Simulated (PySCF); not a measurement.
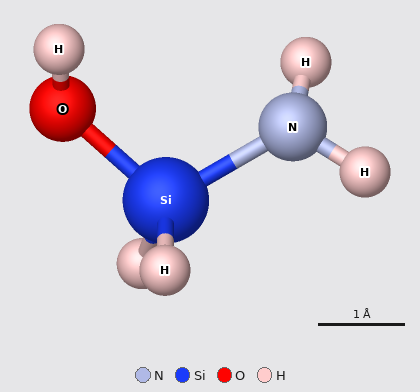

Fig. 1: The structure (ball-and-stick view, seen on its broad side).

# Run report: SiNH$_{5}$O, excited-state calculation

SiNH$_{5}$O, SMILES N[SiH2]O, computed with TDDFT PBE0/def2-SVPD, vertical, gas phase, core orbitals frozen in the response (PySCF 2.14.0).

The geometry comes from this level: GFN2-xTB.

## The input
```
{"job": {"kind": "uv", "xc": "PBE0", "basis": "def2-SVPD", "nstates": 6, "ntriplets": 2}, "charge": 0, "multiplicity": 1}
N      1.197666     0.079283     0.131040
Si    -0.435183    -0.406899    -0.158405
O     -1.399897     0.881344     0.064736
H      1.531267     0.916762    -0.320992
H      1.915656    -0.624577     0.096211
H     -0.805928    -0.777066    -1.520776
H     -0.666964    -1.463273     0.825024
H     -1.327560     1.403839     0.858598
```

The first line tells a small driver script what to run in PySCF; the rest is the geometry in Å.

Launched with:
```bash
OMP_NUM_THREADS=1 python <driver script> task.json out
```

## Output
```
coarse grid: 6872 points
cycle   1  E = -421.9350070324  dE =  2.017e-01  |g| = 7.288e-01  |ddm| = 2.997e+00
cycle   2  E = -421.7896552912  dE =  1.454e-01  |g| = 1.122e+00  |ddm| = 1.785e+00
cycle   3  E = -422.0380025212  dE = -2.483e-01  |g| = 7.150e-02  |ddm| = 9.915e-01
cycle   4  E = -422.0386693321  dE = -6.668e-04  |g| = 4.350e-02  |ddm| = 1.076e-01
cycle   5  E = -422.0390660265  dE = -3.967e-04  |g| = 5.975e-03  |ddm| = 5.846e-02
cycle   6  E = -422.0390744095  dE = -8.383e-06  |g| = 5.977e-04  |ddm| = 6.671e-03
final grid: 60992 points
cycle   7  E = -422.0921952276  dE = -8.154e-06  |g| = 6.931e-03  |ddm| = 3.295e-02
cycle   8  E = -422.0921814532  dE =  1.377e-05  |g| = 1.076e-02  |ddm| = 1.807e-02
cycle   9  E = -422.0922050671  dE = -2.361e-05  |g| = 2.994e-04  |ddm| = 1.027e-02
cycle  10  E = -422.0922050809  dE = -1.373e-08  |g| = 1.577e-04  |ddm| = 3.846e-04
cycle  11  E = -422.0922050858  dE = -4.913e-09  |g| = 2.735e-05  |ddm| = 2.378e-04
cycle  12  E = -422.0922050860  dE = -1.884e-10  |g| = 3.401e-06  |ddm| = 3.427e-05
```

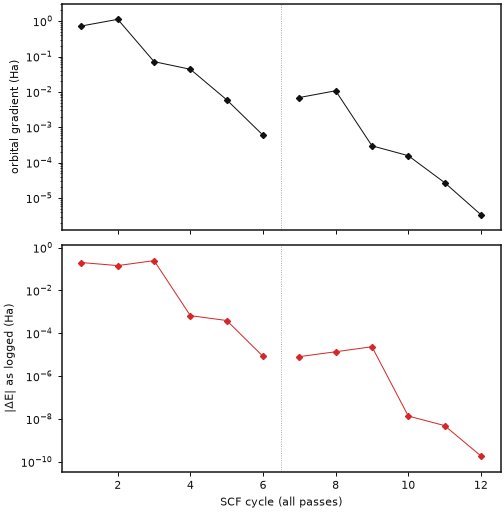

Fig. 2: Convergence of the self-consistent field: orbital gradient and size of the energy change against the SCF cycle. The dotted line marks the change from a coarse to the final integration grid. The first 6 cycles use a coarse grid, the final grid takes over at cycle 7, and the field converges after 12 cycles in all.

```
converged SCF energy = -422.0922050860

Static polarisability (au): isotropic 39.405, principal 37.463 38.884 41.869

Singlet excitations
state   eV       nm        f      main configurations
  1   6.6697    185.9   0.02746   H->L 0.76, H->L+1 0.22
  2   6.8847    180.1   0.01650   H->L+1 0.76, H->L 0.21
  3   7.8415    158.1   0.00715   H-1->L 0.83, H-1->L+1 0.14
  4   7.9772    155.4   0.01585   H->L+2 0.92
  5   8.1696    151.8   0.05868   H->L+3 0.76, H-1->L+1 0.10
  6   8.2937    149.5   0.01812   H-1->L+1 0.66, H->L+3 0.15, H-1->L 0.10

Triplet excitations (Tamm-Dancoff, eV): 6.3367 6.5332
```

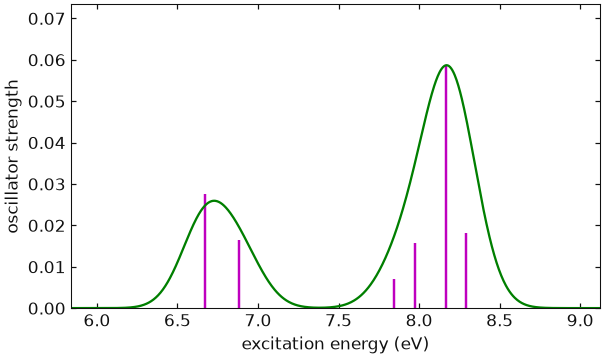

Fig. 3: Computed excitations as sticks (degenerate states added up, dark ones marked on the axis), with a Gaussian envelope of 0.35 eV full width at half maximum, scaled to the tallest. Of the 6 states the lowest lies at 6.67 eV (f = 0.027); the strongest line is at 8.17 eV, or 152 nm (f = 0.059).

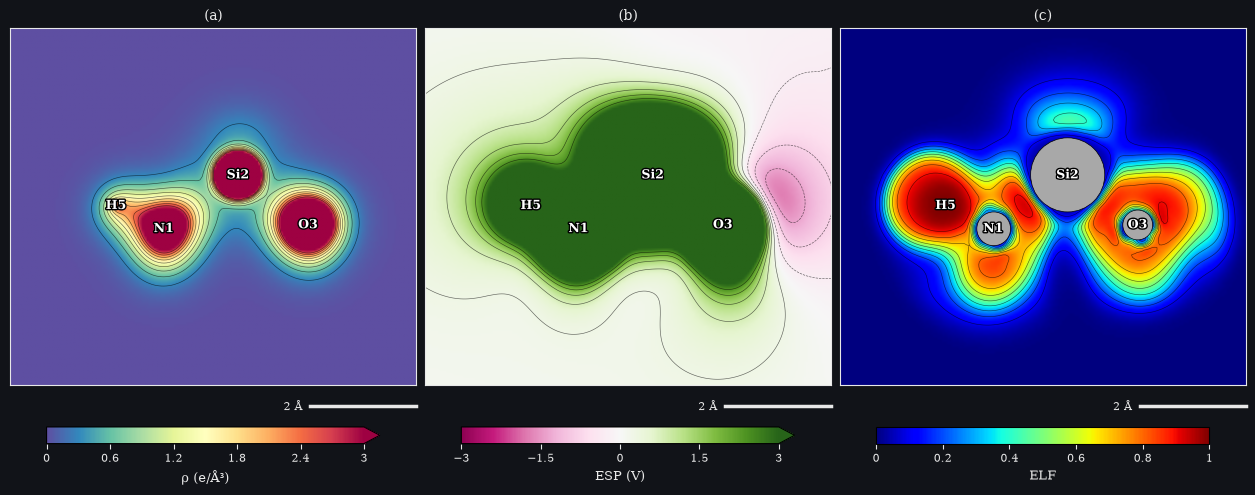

Fig. 4: (a) electron density; (b) electrostatic potential; (c) electron localisation function on the plane of atoms N1, Si2 and O3. Grey discs, where drawn, cover atomic cores. Atoms in the plane: N, Si, O and H. Si–O (1.62 Å): ρ is about 1.2 e/Å³ halfway; the ELF peaks at about 0.90 between the atoms, which marks a polar covalent bond.

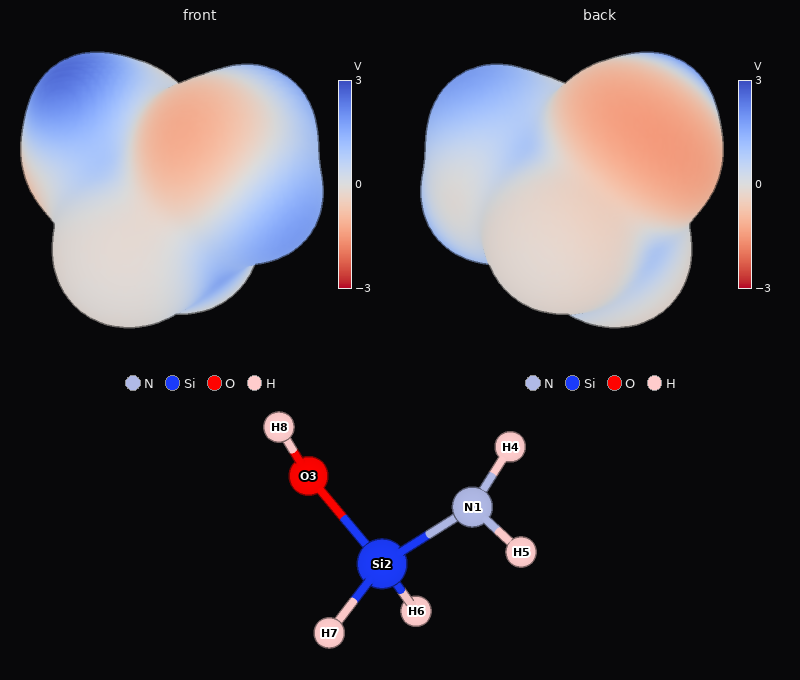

Fig. 5: The molecular electrostatic potential painted on the density surface at 0.002 e/bohr³, seen at a tilt and from behind; red is negative and blue positive. The bare structure is drawn below in the same view. Its dipole moment is 1.62 D.

## Results in brief

| quantity | value |
| --- | --- |
| outcome | converged |
| total energy | −422.092205 hartree |
| HOMO | −7.61 eV |
| LUMO | 0.40 eV |
| dipole moment | 1.62 D |
| mean polarisability | 39.41 a.u. |
| lowest singlet excitation | 6.67 eV |
| hardware | 1 CPU thread, shared host |
| wall time | 5.5 s |
| peak memory | 0.46 GiB |

Hardware: one thread of Intel Xeon Platinum 8488C. The machine was shared with other jobs.
